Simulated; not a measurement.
# CH₉N₃OSi: what the fields show

Input

```
crystal:
  periodic: [false, false, false]
  atoms:
    - { symbol: Si, position_ang: [0.0, 0.0, 0.0] }
    - { symbol: O, position_ang: [0.0, 0.0, 1.68] }
    - { symbol: C, position_ang: [-1.1112, -0.3437, 2.4945] }
    - { symbol: H, position_ang: [-1.814, -0.9775, 1.9143] }
    - { symbol: H, position_ang: [-0.7584, -0.9037, 3.3856] }
    - { symbol: H, position_ang: [-1.6313, 0.5809, 2.8212] }
    - { symbol: "N", position_ang: [1.7163, 0.0, -0.6061] }
    - { symbol: H, position_ang: [2.2145, -0.918, -0.7868] }
    - { symbol: H, position_ang: [2.2175, 0.918, -0.7783] }
    - { symbol: "N", position_ang: [-0.8572, 1.4851, -0.6061] }
    - { symbol: H, position_ang: [-1.8773, 1.43, -0.8888] }
    - { symbol: H, position_ang: [-0.3367, 2.4058, -0.6766] }
    - { symbol: "N", position_ang: [-0.8572, -1.4851, -0.6061] }
    - { symbol: H, position_ang: [-1.3922, -2.1014, 0.0704] }
    - { symbol: H, position_ang: [-0.8219, -1.7344, -1.6357] }
basis:
  gaussian: { orbitals: "6-31G" }
hamiltonian:
  xc: b3lyp
relax:
  f_tol: 0.02
  max_steps: 40
output:
  orbitals: {}
```

Launched as:

```sh
dft run input.yaml --threads 1 --pin off --max-ram 2048MiB --backend cpu --events-out ev --progress --plain --runs-dir out
```

The fields are those of the run's last geometry, not of the input's.

All numbers below come from RKS B3LYP/6-31G.

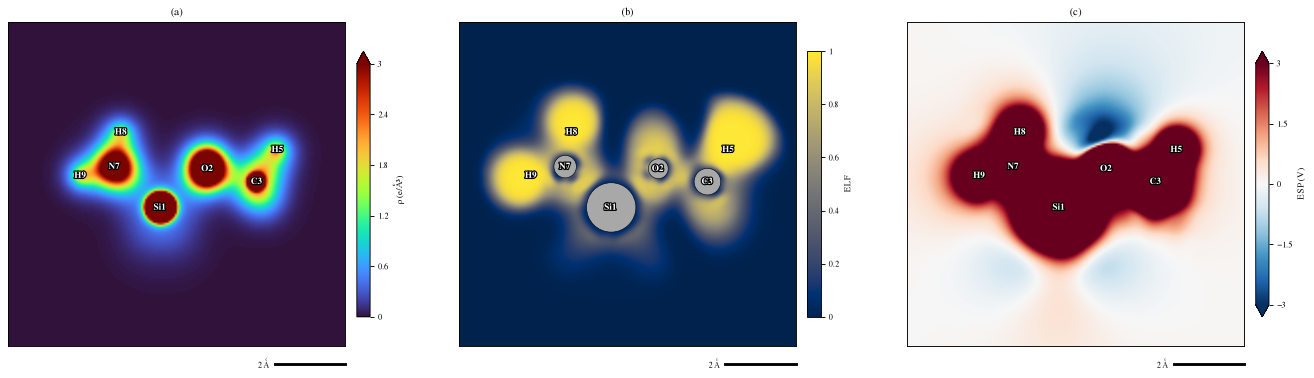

Figure 1. (a) total electron density; (b) electron localisation function; (c) molecular electrostatic potential on the plane of atoms O2, Si1 and N7. Grey discs cover the atomic cores in the ELF map.

What does the map show?

Answer. The plane passes through Si, O, C, H and N nuclei.
C–O (1.44 Å): ρ at the midpoint is about 1.7 e/Å³, with its minimum of 1.5 e/Å³ about 0.6 Å from C; the ELF peaks at about 0.85 between the atoms (a polar covalent bond).
Si–O (1.73 Å): ρ at the midpoint is about 0.83 e/Å³; the ELF peaks at about 0.85 between the atoms (a polar covalent bond).
Si–N (1.74 Å): ρ is about 0.91 e/Å³ halfway; the ELF peaks at about 0.90 between the atoms; a shared but strongly polarised pair.
N–H (1.01 Å): ρ at the midpoint is about 2.7 e/Å³; the ELF climbs to about 1 towards the hydrogen, as it does in any bond to H; a covalent bond by its length.
C–H (1.09 Å): ρ is about 1.9 e/Å³ halfway; the ELF climbs to about 1 towards the hydrogen (a covalent bond by its length).
The ELF also peaks beside O2, away from the bonds: lone-pair regions.
In this plane, outside the dense part of the molecule, the potential is most negative (−3.3 V) near O2.

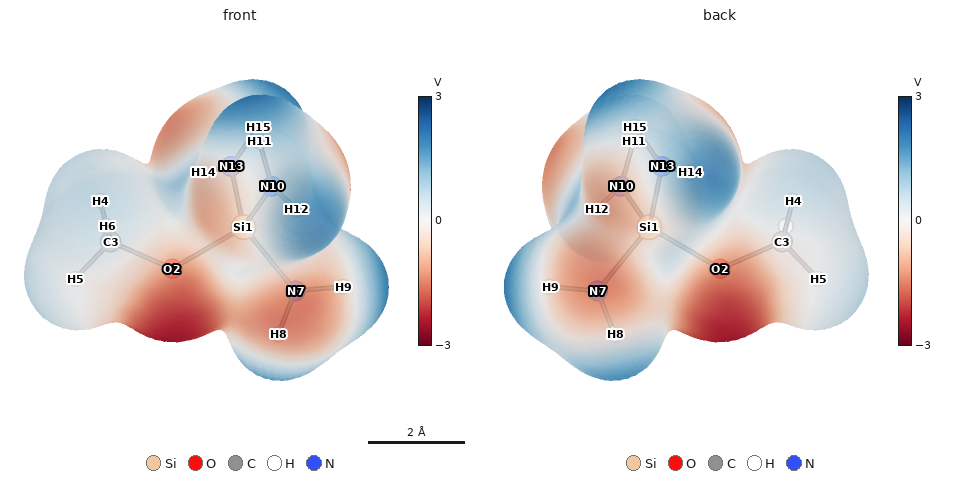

Figure 2. The electrostatic potential painted on the density surface at 0.004 e/bohr³, seen from the front and from behind; red is negative and blue positive.

Describe the electrostatic potential map.

Answer. The most negative region (about −2.5 V) lies over O2, the most positive (about +2.1 V) over H11, H14 and H15. O2 is a likely acceptor of a hydrogen bond.

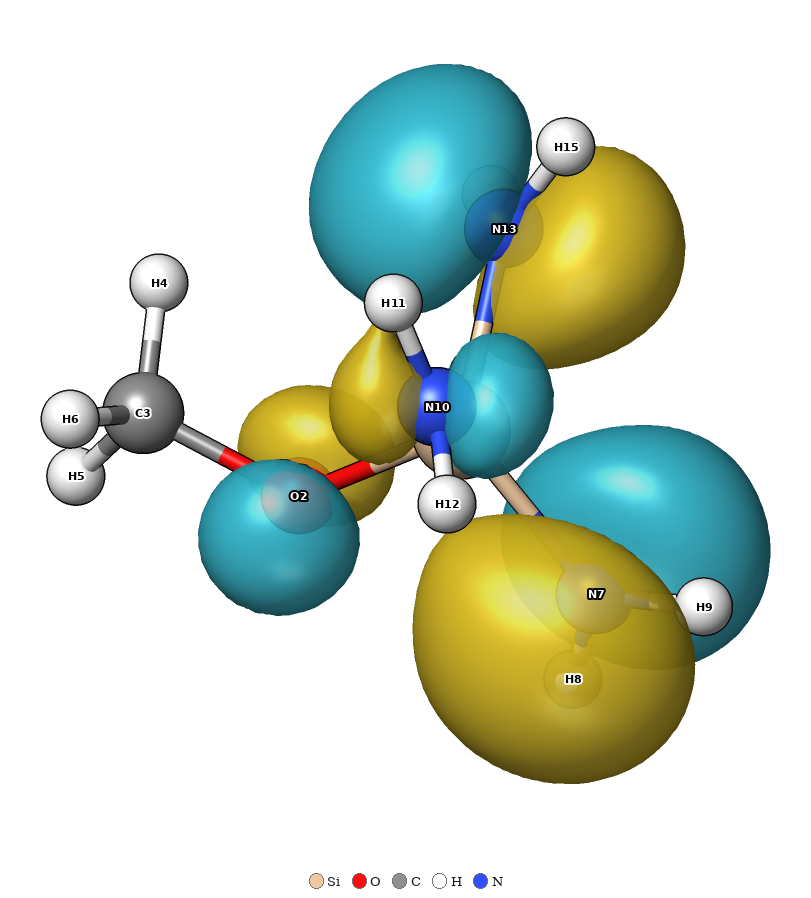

Figure 3. The HOMO at ±0.08 Å⁻³ᐟ² (yellow and cyan are the two phases), seen at a tilt.

Where does this orbital lie, and at what energy?

Answer. Its weight (Hirshfeld) is mainly on N7 (about 45 %) and N13 (about 25 %); largely a combination of lone pairs on N7 and N13. Its energy is −6.12 eV.

Timing: the B3LYP/6-31G relaxation behind this (15 atoms in its input) took 79 s on one thread of Arm Neoverse V2, with a peak memory of 0.19 GiB. The host was shared with other jobs. The program was a development build.
